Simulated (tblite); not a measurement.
## Run report: C₃H₁₁OPSi₃, geometry relaxation (part 2 of 2)

Continued. System: C₃H₁₁OPSi₃. Method: GFN2-xTB geometry optimisation, gas phase (tblite 0.8.0). It belongs to a series of runs on one base structure; here: H on Si replaced by ethynyl.

Geometry of the input (Å):
```
C  0.0911  3.0655  -1.9094
C  0.3309  2.0043  -1.4046
Si 0.7266  0.3918  -0.6507
O  1.5973  0.7233  0.7912
Si 2.9349  -0.3889  0.8907
Si -1.1556  -0.7281  -0.2690
C  -1.0902  -1.4422  1.4684
P  -2.8852  0.6140  -0.3028
H  -0.1409  3.9900  -2.3693
H  1.5308  -0.3958  -1.5830
H  3.7490  -0.1243  2.0573
H  2.4423  -1.7804  0.8244
H  3.6891  -0.1630  -0.3517
H  -1.2646  -1.8564  -1.2106
H  -0.8846  -0.6058  2.1641
H  -2.1188  -1.8336  1.7255
H  -0.3405  -2.2532  1.5054
H  -3.1986  0.8722  -1.6973
H  -4.0229  -0.0804  0.3139
```

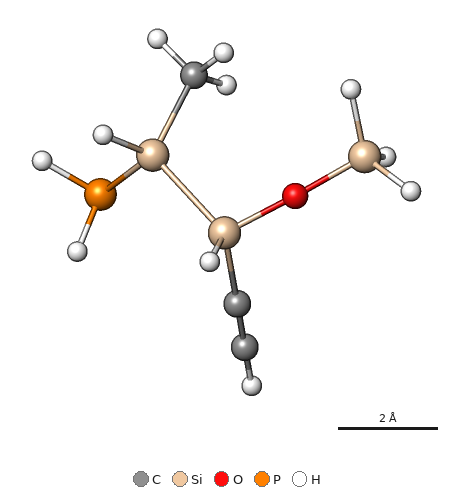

Fig. 1: The geometry at step 72 of the log (ball-and-stick view, seen at a tilt).

## Trajectory as extended XYZ, continued
```
19
Properties=species:S:1:pos:R:3:forces:R:3 step=49 energy=-648.10937
C     0.1841    3.2085   -1.7280    0.0190  -0.0180   0.0340
C     0.4310    2.0604   -1.4674   -0.0210   0.0000  -0.0130
Si    0.6494    0.2560   -1.1026   -0.0710  -0.0260  -0.0230
O     1.8949    0.1162   -0.0691   -0.0040  -0.0250  -0.0260
Si    3.0876   -0.4083    0.8905   -0.0240   0.0310   0.0290
Si   -1.2612   -0.7256   -0.2118   -0.0920   0.0010  -0.0220
C    -1.1362   -1.4226    1.5626    0.0050   0.0190  -0.0210
P    -3.0188    0.7072   -0.1133    0.0370  -0.0750  -0.0330
H    -0.0062    4.2198   -1.9463    0.0020   0.0290  -0.0040
H     1.0707   -0.3768   -2.3631    0.0770   0.0220   0.0080
H     3.0602    0.4715    2.0591   -0.0090  -0.0500  -0.0410
H     2.7685   -1.7999    1.2158    0.0140   0.0050   0.0310
H     4.3437   -0.3128    0.1486   -0.0430   0.0140  -0.0120
H    -1.6231   -1.8836   -1.0775   -0.0100   0.0500   0.0500
H    -0.9284   -0.6271    2.2741   -0.0040  -0.0060   0.0060
H    -2.0709   -1.8941    1.8576    0.0210   0.0000   0.0370
H    -0.3454   -2.1615    1.6532    0.0040   0.0170  -0.0240
H    -3.1269    0.8697   -1.4844    0.0440  -0.0090   0.0260
H    -3.9828   -0.2878   -0.1056    0.0560   0.0190  -0.0010
19
Properties=species:S:1:pos:R:3:forces:R:3 step=53 energy=-648.11826
C     0.2012    3.1995   -1.6779    0.0210  -0.0310  -0.0030
C     0.4263    2.0360   -1.4675   -0.0530   0.0650  -0.0440
Si    0.6293    0.2197   -1.1462    0.0310   0.0420  -0.0130
O     1.8827    0.0684   -0.1247    0.0320  -0.0480   0.0180
Si    3.0622   -0.3939    0.8810   -0.0410   0.0020  -0.0060
Si   -1.2729   -0.7384   -0.2226    0.0220  -0.0560   0.0580
C    -1.1159   -1.4137    1.5577   -0.0500   0.0350   0.0510
P    -3.0120    0.6973   -0.1002    0.0300   0.0060   0.0170
H     0.0301    4.2218   -1.8701    0.0120  -0.0480   0.0300
H     1.0814   -0.3987   -2.4027    0.0080   0.0280  -0.0080
H     2.9817    0.5113    2.0242    0.0060  -0.0080  -0.0020
H     2.7638   -1.7801    1.2464    0.0210  -0.0030   0.0190
H     4.3328   -0.2889    0.1642   -0.0580   0.0110  -0.0010
H    -1.6700   -1.8924   -1.0679   -0.0120  -0.0260  -0.0020
H    -0.9281   -0.6010    2.2545    0.1050   0.0300   0.0050
H    -2.0454   -1.8784    1.8785    0.0070  -0.0900  -0.0230
H    -0.3156   -2.1422    1.6638   -0.0450   0.0680  -0.0430
H    -3.0767    0.8869   -1.4675   -0.0240   0.0090  -0.0290
H    -3.9648   -0.3040   -0.1307   -0.0110   0.0130  -0.0250
19
Properties=species:S:1:pos:R:3:forces:R:3 step=57 energy=-648.12454
C     0.2242    3.1877   -1.6223    0.0280  -0.1520   0.0050
C     0.4090    2.0063   -1.4798   -0.0150   0.1490  -0.0310
Si    0.6156    0.1841   -1.1997    0.0040  -0.0490   0.0480
O     1.8876    0.0002   -0.2048    0.0370  -0.0360   0.0470
Si    3.0322   -0.3753    0.8749   -0.0480   0.0050  -0.0200
Si   -1.2759   -0.7658   -0.2293    0.0210   0.0400  -0.0480
C    -1.1032   -1.3935    1.5624    0.0350  -0.0120  -0.0010
P    -3.0006    0.6837   -0.0818   -0.0260  -0.0120  -0.0980
H     0.0785    4.2211   -1.7609   -0.0060  -0.0030   0.0090
H     1.0644   -0.4302   -2.4589   -0.0230   0.0520  -0.0160
H     2.8899    0.5637    1.9848   -0.0060   0.0040  -0.0140
H     2.7652   -1.7529    1.2897   -0.0010  -0.0210   0.0160
H     4.3224   -0.2613    0.1986   -0.0330   0.0210  -0.0110
H    -1.7097   -1.9206   -1.0564    0.0170  -0.0250   0.0180
H    -0.9039   -0.5616    2.2336   -0.0150  -0.0120   0.0270
H    -2.0170   -1.8807    1.8939    0.0010   0.0150   0.0450
H    -0.2908   -2.1038    1.6678    0.0550  -0.0310  -0.0110
H    -3.0416    0.9209   -1.4457   -0.0170   0.0240   0.0300
H    -3.9563   -0.3129   -0.1737   -0.0080   0.0430   0.0050
19
Properties=species:S:1:pos:R:3:forces:R:3 step=61 energy=-648.12826
C     0.2378    3.1767   -1.6007   -0.0230   0.0760  -0.0030
C     0.4034    1.9908   -1.4885    0.0360  -0.0620   0.0310
Si    0.6098    0.1646   -1.2152    0.0100   0.0530  -0.0220
O     1.8906   -0.0323   -0.2356   -0.0190  -0.0260   0.0250
Si    3.0133   -0.3699    0.8758    0.0190  -0.0140   0.0240
Si   -1.2759   -0.7752   -0.2391   -0.0340  -0.0460   0.0760
C    -1.0888   -1.3871    1.5627    0.0040  -0.0030  -0.0110
P    -2.9963    0.6761   -0.0895    0.0060   0.0530   0.0750
H     0.0978    4.2162   -1.7086    0.0060  -0.0640  -0.0080
H     1.0491   -0.4325   -2.4840   -0.0110   0.0240  -0.0290
H     2.8518    0.5882    1.9674   -0.0250  -0.0090  -0.0170
H     2.7656   -1.7459    1.3109   -0.0120   0.0070   0.0110
H     4.3067   -0.2436    0.2111    0.0040   0.0130  -0.0160
H    -1.7172   -1.9417   -1.0474    0.0280  -0.0060   0.0220
H    -0.8957   -0.5484    2.2298    0.0170  -0.0420  -0.0290
H    -1.9991   -1.8752    1.9099    0.0710   0.0140  -0.0140
H    -0.2676   -2.0915    1.6648   -0.0220   0.0240   0.0040
H    -3.0346    0.9472   -1.4409   -0.0240   0.0020  -0.0880
H    -3.9607   -0.3071   -0.1904   -0.0300   0.0060  -0.0330
19
Properties=species:S:1:pos:R:3:forces:R:3 step=64 energy=-648.13211
C     0.2537    3.1606   -1.5642   -0.0110   0.0520   0.0190
C     0.4024    1.9697   -1.4937    0.0600  -0.0890   0.0640
Si    0.6048    0.1402   -1.2450   -0.0440  -0.0270   0.0140
O     1.8851   -0.0949   -0.2711   -0.0460  -0.0180  -0.0040
Si    2.9897   -0.3651    0.8785   -0.0380   0.0380  -0.0330
Si   -1.2817   -0.7942   -0.2436    0.0310   0.0270   0.0070
C    -1.0666   -1.3789    1.5626    0.0100   0.0030   0.0090
P    -2.9887    0.6743   -0.0908   -0.0440   0.0230   0.0020
H     0.1301    4.2035   -1.6316   -0.0150   0.0130  -0.0370
H     1.0356   -0.4304   -2.5303   -0.0140   0.0170   0.0120
H     2.7781    0.6262    1.9330   -0.0090  -0.0380  -0.0180
H     2.7571   -1.7332    1.3474    0.0150   0.0250   0.0090
H     4.2823   -0.2093    0.2185    0.0220  -0.0150   0.0210
H    -1.7362   -1.9699   -1.0284    0.0240  -0.0150   0.0110
H    -0.8770   -0.5302    2.2152    0.0490   0.0220  -0.0060
H    -1.9609   -1.8715    1.9378    0.0000  -0.0290  -0.0350
H    -0.2351   -2.0692    1.6648    0.0120  -0.0030  -0.0040
H    -3.0196    0.9784   -1.4390    0.0110  -0.0130  -0.0220
H    -3.9630   -0.2970   -0.2276   -0.0110   0.0280  -0.0080
19
Properties=species:S:1:pos:R:3:forces:R:3 step=68 energy=-648.13685
C     0.2689    3.1460   -1.5224    0.0310  -0.2040  -0.0050
C     0.4233    1.9511   -1.4766   -0.0450   0.2970   0.0630
Si    0.5857    0.1123   -1.2704    0.0360   0.0430  -0.0280
O     1.8595   -0.1809   -0.3043    0.0910  -0.0450   0.0910
Si    2.9593   -0.3598    0.8723   -0.0730  -0.0040  -0.0910
Si   -1.2900   -0.7989   -0.2369   -0.1040  -0.0040  -0.0360
C    -1.0386   -1.3722    1.5689    0.0220   0.0110  -0.0080
P    -2.9973    0.6891   -0.0999    0.0580  -0.0640  -0.1180
H     0.1495    4.1925   -1.5859    0.0050  -0.0920  -0.0060
H     1.0229   -0.3927   -2.5831   -0.0470  -0.0350   0.0580
H     2.6927    0.6511    1.8946   -0.0020  -0.0120  -0.0250
H     2.7680   -1.7166    1.3947    0.0100   0.0450  -0.0250
H     4.2624   -0.1855    0.2325   -0.0360  -0.0060   0.0320
H    -1.7528   -1.9953   -0.9941    0.0270   0.0510   0.0300
H    -0.8390   -0.5173    2.2108   -0.0020  -0.0020   0.0150
H    -1.9171   -1.8809    1.9607    0.0070   0.0290  -0.0170
H    -0.1964   -2.0516    1.6572    0.0210  -0.0040  -0.0260
H    -2.9996    0.9943   -1.4536    0.0330  -0.0070   0.0720
H    -3.9714   -0.2754   -0.2719   -0.0320   0.0010   0.0250
19
Properties=species:S:1:pos:R:3:forces:R:3 step=72 energy=-648.14120
C     0.2737    3.1388   -1.5091    0.0020   0.0370  -0.0050
C     0.4251    1.9468   -1.4598    0.0040  -0.0010   0.0410
Si    0.5816    0.1069   -1.2772   -0.0170   0.0120   0.0620
O     1.8537   -0.2069   -0.3145    0.0460  -0.0280   0.0120
Si    2.9476   -0.3574    0.8673   -0.0400   0.0230   0.0120
Si   -1.2959   -0.8006   -0.2409    0.0490  -0.0080   0.0220
C    -1.0248   -1.3662    1.5665   -0.0050   0.0130  -0.0210
P    -2.9939    0.6825   -0.1131   -0.0450   0.0100   0.0470
H     0.1578    4.1833   -1.5685   -0.0080   0.0060  -0.0100
H     1.0030   -0.3958   -2.5911   -0.0110  -0.0420   0.0020
H     2.6682    0.6588    1.8816   -0.0070  -0.0070  -0.0340
H     2.7714   -1.7064    1.4058   -0.0070  -0.0160  -0.0110
H     4.2548   -0.1784    0.2438    0.0070   0.0080  -0.0110
H    -1.7455   -2.0038   -0.9808   -0.0200  -0.0320  -0.0300
H    -0.8254   -0.5109    2.2089   -0.0010  -0.0220  -0.0100
H    -1.9015   -1.8774    1.9602    0.0240   0.0280   0.0010
H    -0.1803   -2.0451    1.6495   -0.0090   0.0290  -0.0310
H    -2.9926    1.0071   -1.4574    0.0180  -0.0340  -0.0210
H    -3.9870   -0.2660   -0.2787    0.0220   0.0230  -0.0160
19
Properties=species:S:1:pos:R:3:forces:R:3 step=76 energy=-648.14475
C     0.2949    3.1226   -1.4576    0.0020   0.0220   0.0000
C     0.4376    1.9289   -1.4276    0.0020  -0.0490   0.0000
Si    0.5674    0.0815   -1.2966    0.0340  -0.0200   0.0070
O     1.8436   -0.2837   -0.3559    0.0220   0.0110  -0.0120
Si    2.9096   -0.3426    0.8578    0.0220  -0.0120   0.0120
Si   -1.3029   -0.8219   -0.2494   -0.0170   0.0130  -0.0190
C    -0.9947   -1.3509    1.5595   -0.0070  -0.0030   0.0090
P    -2.9905    0.6786   -0.1118    0.0100  -0.0080  -0.0110
H     0.1868    4.1684   -1.4951   -0.0060   0.0260  -0.0060
H     0.9768   -0.4231   -2.6172   -0.0360   0.0220   0.0460
H     2.5810    0.6968    1.8309   -0.0190   0.0110  -0.0190
H     2.7592   -1.6780    1.4332   -0.0030  -0.0310   0.0100
H     4.2273   -0.1434    0.2614   -0.0070   0.0110  -0.0100
H    -1.7638   -2.0376   -0.9692   -0.0060   0.0250   0.0070
H    -0.7964   -0.4835    2.1843    0.0070   0.0160  -0.0010
H    -1.8560   -1.8652    1.9786   -0.0110  -0.0060   0.0170
H    -0.1394   -2.0149    1.6396    0.0080   0.0000  -0.0310
H    -2.9584    1.0261   -1.4510    0.0160  -0.0120   0.0000
H    -3.9918   -0.2489   -0.3215   -0.0110  -0.0180   0.0010
19
Properties=species:S:1:pos:R:3:forces:R:3 step=80 energy=-648.14655
C     0.2984    3.1266   -1.4567   -0.0060  -0.0160   0.0000
C     0.4465    1.9333   -1.4122    0.0010   0.0090   0.0020
Si    0.5740    0.0841   -1.2852   -0.0470   0.0200   0.0230
O     1.8542   -0.3025   -0.3603   -0.0160   0.0120  -0.0460
Si    2.9111   -0.3480    0.8610    0.0360  -0.0330   0.0150
Si   -1.3055   -0.8163   -0.2479    0.0060   0.0000   0.0320
C    -0.9946   -1.3503    1.5602    0.0090   0.0060  -0.0040
P    -2.9946    0.6782   -0.1181    0.0000   0.0230   0.0030
H     0.1792    4.1721   -1.5061    0.0110  -0.0250   0.0030
H     0.9588   -0.4121   -2.6123    0.0010  -0.0030  -0.0020
H     2.5624    0.7005    1.8152   -0.0090   0.0130   0.0150
H     2.7674   -1.6839    1.4392   -0.0030  -0.0060   0.0130
H     4.2277   -0.1432    0.2659    0.0120   0.0140  -0.0030
H    -1.7705   -2.0309   -0.9634   -0.0010   0.0070  -0.0130
H    -0.7899   -0.4861    2.1880    0.0080   0.0080  -0.0120
H    -1.8505   -1.8674    1.9879    0.0050  -0.0040  -0.0100
H    -0.1362   -2.0125    1.6229   -0.0050  -0.0060   0.0060
H    -2.9499    1.0152   -1.4585   -0.0020   0.0020  -0.0180
H    -3.9979   -0.2475   -0.3269    0.0000  -0.0210  -0.0050
19
Properties=species:S:1:pos:R:3:forces:R:3 step=83 energy=-648.14703
C     0.2971    3.1265   -1.4569   -0.0030  -0.0120  -0.0020
C     0.4462    1.9336   -1.4094   -0.0040   0.0080   0.0000
Si    0.5708    0.0855   -1.2810   -0.0040  -0.0020   0.0020
O     1.8563   -0.3008   -0.3626    0.0080   0.0030  -0.0030
Si    2.9135   -0.3508    0.8605   -0.0030   0.0050  -0.0050
Si   -1.3075   -0.8145   -0.2453   -0.0040   0.0090  -0.0010
C    -0.9944   -1.3497    1.5599    0.0060  -0.0010   0.0070
P    -2.9973    0.6811   -0.1191   -0.0050  -0.0120  -0.0110
H     0.1792    4.1715   -1.5098    0.0080  -0.0030   0.0040
H     0.9558   -0.4121   -2.6087   -0.0090   0.0030   0.0060
H     2.5628    0.6985    1.8154    0.0000  -0.0070   0.0000
H     2.7677   -1.6856    1.4413   -0.0010  -0.0040   0.0030
H     4.2302   -0.1421    0.2657    0.0000   0.0040   0.0020
H    -1.7678   -2.0296   -0.9642   -0.0060   0.0130  -0.0070
H    -0.7880   -0.4861    2.1874    0.0040   0.0050  -0.0010
H    -1.8503   -1.8676    1.9857    0.0000  -0.0010   0.0070
H    -0.1369   -2.0129    1.6207    0.0040  -0.0080   0.0070
H    -2.9487    1.0138   -1.4614   -0.0100  -0.0040  -0.0040
H    -3.9987   -0.2496   -0.3257    0.0180   0.0060  -0.0060
19
Properties=species:S:1:pos:R:3:forces:R:3 step=87 energy=-648.14729
C     0.2983    3.1238   -1.4525    0.0020   0.0050   0.0040
C     0.4470    1.9310   -1.4059   -0.0040  -0.0010   0.0020
Si    0.5692    0.0831   -1.2796    0.0080  -0.0040   0.0000
O     1.8603   -0.3068   -0.3703    0.0050   0.0010   0.0090
Si    2.9109   -0.3508    0.8595   -0.0090   0.0060  -0.0060
Si   -1.3086   -0.8145   -0.2443    0.0040  -0.0100   0.0070
C    -0.9904   -1.3486    1.5609   -0.0050  -0.0020  -0.0030
P    -2.9977    0.6799   -0.1213    0.0010   0.0190  -0.0030
H     0.1841    4.1691   -1.5017    0.0030   0.0030   0.0000
H     0.9466   -0.4129   -2.6088   -0.0020  -0.0050  -0.0110
H     2.5520    0.7015    1.8090    0.0030  -0.0170  -0.0030
H     2.7673   -1.6847    1.4451    0.0000   0.0140  -0.0070
H     4.2290   -0.1373    0.2689   -0.0030  -0.0010   0.0050
H    -1.7724   -2.0268   -0.9654   -0.0020   0.0070  -0.0030
H    -0.7835   -0.4820    2.1848    0.0060  -0.0110   0.0030
H    -1.8452   -1.8664    1.9896    0.0060   0.0060   0.0070
H    -0.1326   -2.0120    1.6206   -0.0030   0.0060   0.0080
H    -2.9478    1.0135   -1.4630   -0.0010   0.0010  -0.0060
H    -3.9965   -0.2498   -0.3330   -0.0090  -0.0180  -0.0020
19
Properties=species:S:1:pos:R:3:forces:R:3 step=91 energy=-648.14746
C     0.2991    3.1228   -1.4491    0.0070  -0.0030   0.0040
C     0.4463    1.9297   -1.4048   -0.0020   0.0000   0.0010
Si    0.5691    0.0812   -1.2813   -0.0010   0.0000  -0.0040
O     1.8624   -0.3097   -0.3751   -0.0040   0.0010  -0.0040
Si    2.9090   -0.3498    0.8575    0.0060   0.0000   0.0020
Si   -1.3085   -0.8148   -0.2431    0.0000   0.0040   0.0000
C    -0.9889   -1.3485    1.5620    0.0000   0.0010   0.0040
P    -2.9989    0.6807   -0.1234   -0.0010  -0.0060  -0.0030
H     0.1880    4.1686   -1.4965   -0.0010   0.0010   0.0000
H     0.9426   -0.4139   -2.6126   -0.0010  -0.0010  -0.0010
H     2.5459    0.7007    1.8059   -0.0030   0.0010   0.0060
H     2.7681   -1.6815    1.4467   -0.0050  -0.0030  -0.0060
H     4.2292   -0.1357    0.2730    0.0020   0.0030  -0.0030
H    -1.7769   -2.0234   -0.9669    0.0020   0.0000   0.0010
H    -0.7808   -0.4814    2.1844    0.0040  -0.0010   0.0050
H    -1.8425   -1.8653    1.9937   -0.0050   0.0030   0.0040
H    -0.1310   -2.0114    1.6237    0.0010   0.0010  -0.0050
H    -2.9473    1.0142   -1.4653   -0.0010  -0.0040  -0.0020
H    -3.9948   -0.2534   -0.3362    0.0010   0.0010  -0.0010
```

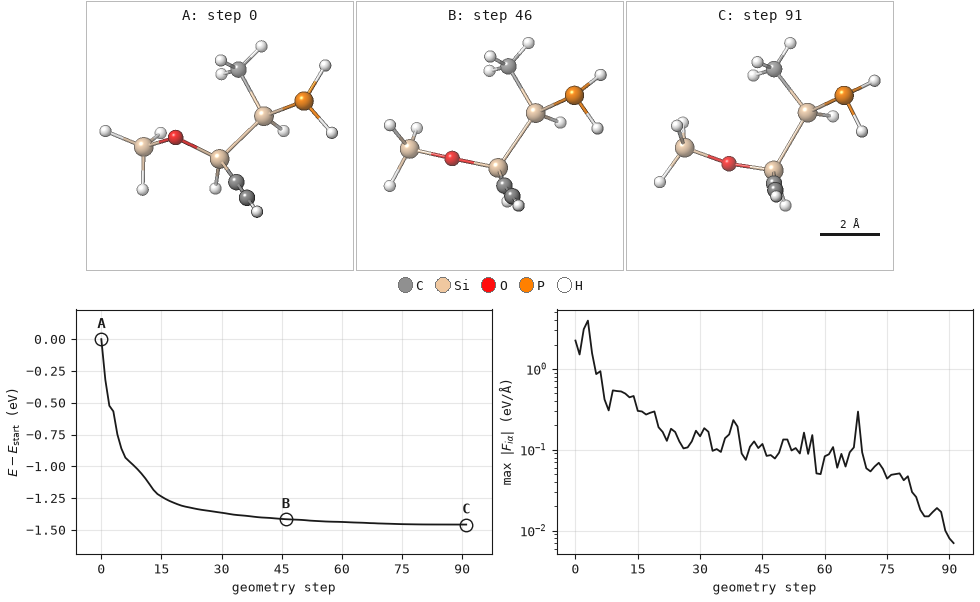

Fig. 2: Frames of the relaxation (ball-and-stick view, seen at a tilt) above the curves, on which the letters mark them (steps are counted from 0).

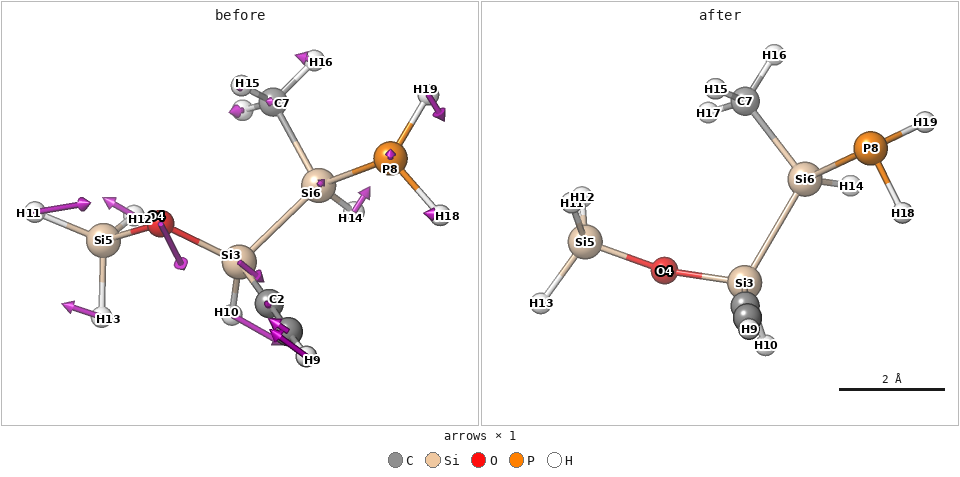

Fig. 3: Before (left) and after (right) the relaxation, at one scale (ball-and-stick view, seen at a tilt). The pink arrows give the displacements, at true length. The energy falls by 1.458 eV in 91 geometry steps. The largest force component goes from 2.2 to 0.007 eV/Å. The atom that moves furthest after the best rigid fit is O4 (1.58 Å). By element the largest moves are O 1.58 Å, H 1.49 Å, Si 0.73 Å, C 0.48 Å, P 0.22 Å. Among the contacts that change: O4–Si5 1.742 → 1.617 Å, Si3–Si6 2.223 → 2.325 Å, Si3–O4 1.717 → 1.627 Å, P8–H19 1.469 → 1.382 Å. Among the angles that change: Si3–O4–Si5 108.3° → 160.9°, H18–P8–H19 108.7° → 92.3°, Si6–P8–H19 108.4° → 94.8°. (Atoms are counted from 1 in the order of the input.)

## Summary

```json
{"quantity": "outcome", "value": "converged"}
{"quantity": "total energy", "value": "−648.1475 eV"}
{"quantity": "wall time", "value": "0.97 s"}
{"quantity": "peak memory", "value": "0.18 GiB"}
```

Hardware: one thread of Arm Neoverse V2. The host was shared with other jobs.
